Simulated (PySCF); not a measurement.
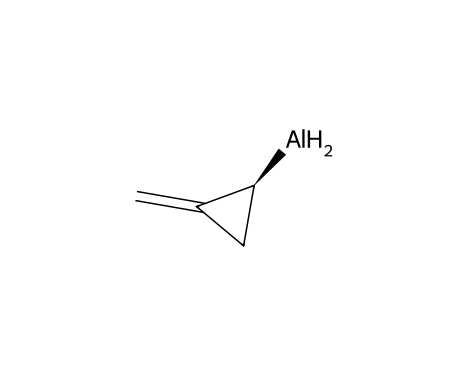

2D structure.

Transcribe the drawing into SMILES.

C=C1C[C@@H]1[AlH2]

Give the formula, hydrogens included.

C4H7Al.

An optimisation with PBE0-D3(BJ)/def2-SVP gave a structure of which point group?

C1.

The parts below concern this one geometry. Atoms keep their numbers from picture to picture. The geometry was computed by an optimisation with PBE0-D3(BJ)/def2-SVP. No frequency run is at hand to confirm it as a minimum.

## Levels of theory compared

No frequency run is at hand to confirm it as a minimum. Program: PySCF 2.14.0.

Tabulate HOMO–LUMO gap (eV) at these levels: B3LYP/pcSseg-2; B97-D/pcSseg-2; BLYP/pcSseg-2; BP86/pcSseg-2; KT2/pcSseg-2; KT3/pcSseg-2; LDA/pcSseg-2; OPBE/pcSseg-2; PBE/pcSseg-2.

| level | HOMO–LUMO gap (eV) |
| --- | --- |
| B3LYP/pcSseg-2 | 5.39 |
| B97-D/pcSseg-2 | 4.02 |
| BLYP/pcSseg-2 | 3.92 |
| BP86/pcSseg-2 | 4.01 |
| KT2/pcSseg-2 | 3.90 |
| KT3/pcSseg-2 | 4.05 |
| LDA/pcSseg-2 | 3.88 |
| OPBE/pcSseg-2 | 4.22 |
| PBE/pcSseg-2 | 3.97 |

## Dipole moment

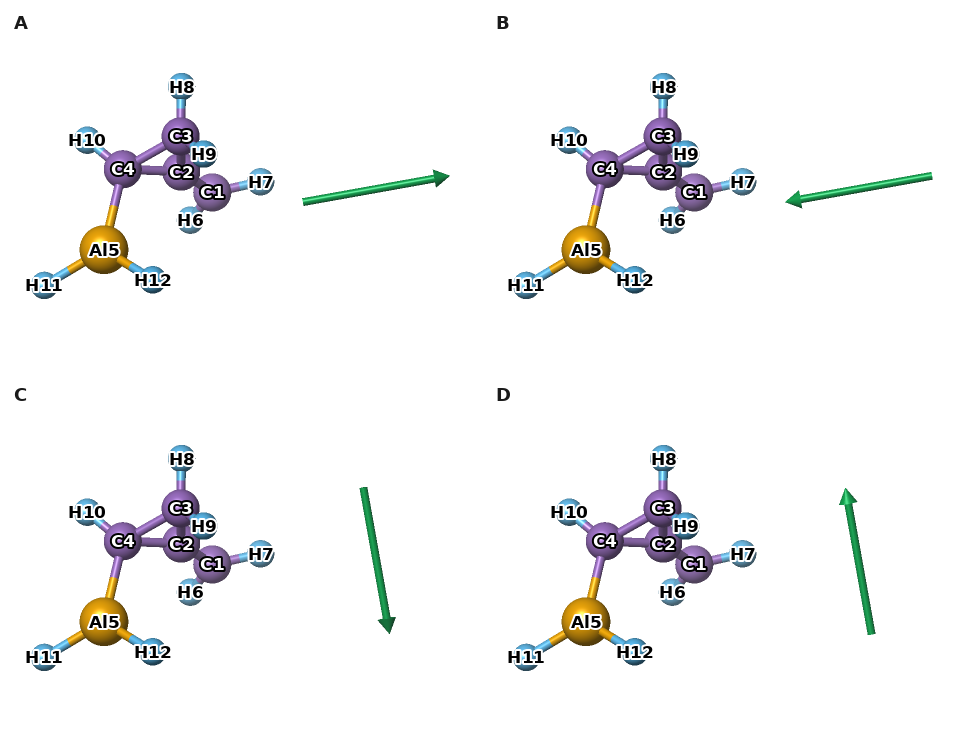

The same molecule four times, each with an arrow. No frequency run is at hand to confirm it as a minimum. Method: KT2/pcSseg-2, gas phase (PySCF 2.14.0).

Which arrow points along the dipole moment, from the negative to the positive end?

D. The dipole moment is 0.85 D; it points from the side of H12 to the side of H8 (the outermost atoms at the two ends).

## Ring current

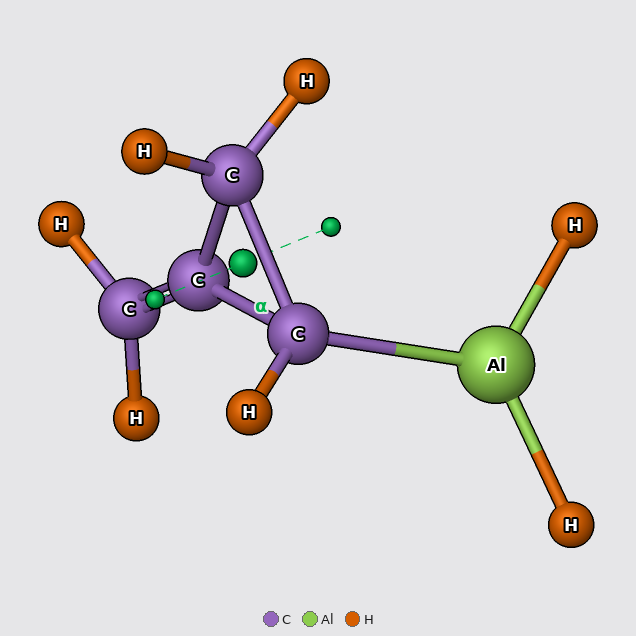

The small points mark where nucleus-independent chemical shifts (NICS) were computed: at the centre of each lettered ring and 1 Å above and below it. No frequency run is at hand to confirm it as a minimum. Properties computed with GIAO KT2/pcSseg-2 NMR shielding, non-relativistic, gas phase (PySCF 2.14.0).

Give NICS(0), NICS(1) and the out-of-plane component NICS(1)zz for each ring (means of the two sides).

```csv
ring,members,NICS(0),NICS(1),NICS(1)zz
α,C3,−30.9,−7.3,−19.8
```

Values in ppm.

## NMR shielding

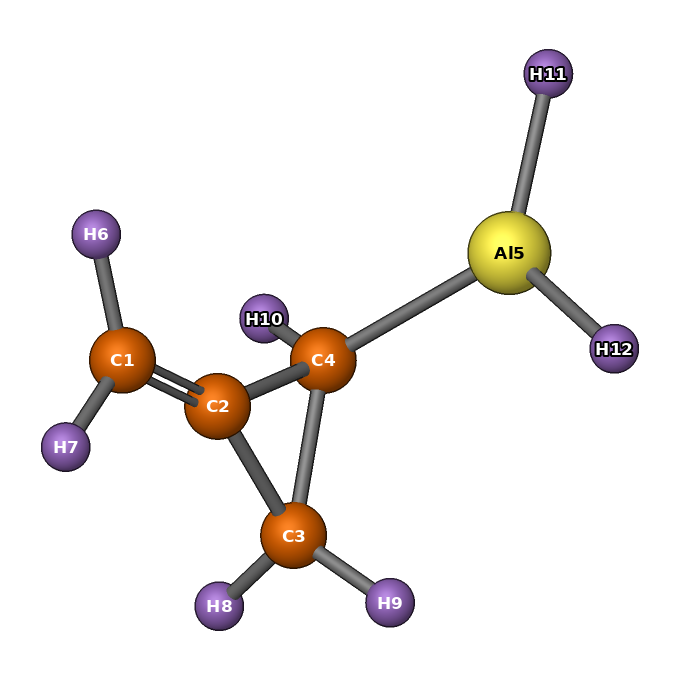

The questions are on isotropic NMR shieldings of the C atoms. No frequency run is at hand to confirm it as a minimum. Level of theory: GIAO B97-D/pcSseg-2 NMR shielding, non-relativistic, gas phase (PySCF 2.14.0).

Which C atom is the most shielded (lowest chemical shift)?

C3 (167.0 ppm).

Which C atom is the least shielded (highest chemical shift)?

C2 (41.1 ppm).

How wide is the range of C shifts?

125.9 ppm.

Give the isotropic NMR shieldings of the C atoms atom by atom.

| atom | σ (ppm) |
| --- | --- |
| C1 | 73.2 |
| C2 | 41.1 |
| C3 | 167.0 |
| C4 | 166.6 |

Time and hardware: 10 timed runs behind this (inputs of 12 atoms) needed 39 to 81 s of wall time each (median 54 s), on one thread of Arm Neoverse V1. Of these: B3LYP/pcSseg-2 NMR shielding, 39 s; LDA/pcSseg-2 NMR shielding, 50 s; KT2/pcSseg-2 NMR shielding, 53 s; BLYP/pcSseg-2 NMR shielding, 56 s; BP86/pcSseg-2 NMR shielding, 61 s; KT3/pcSseg-2 NMR shielding, 81 s. The times give a sense of scale, and aren't a controlled comparison. The hosts were shared, so the times are rough.
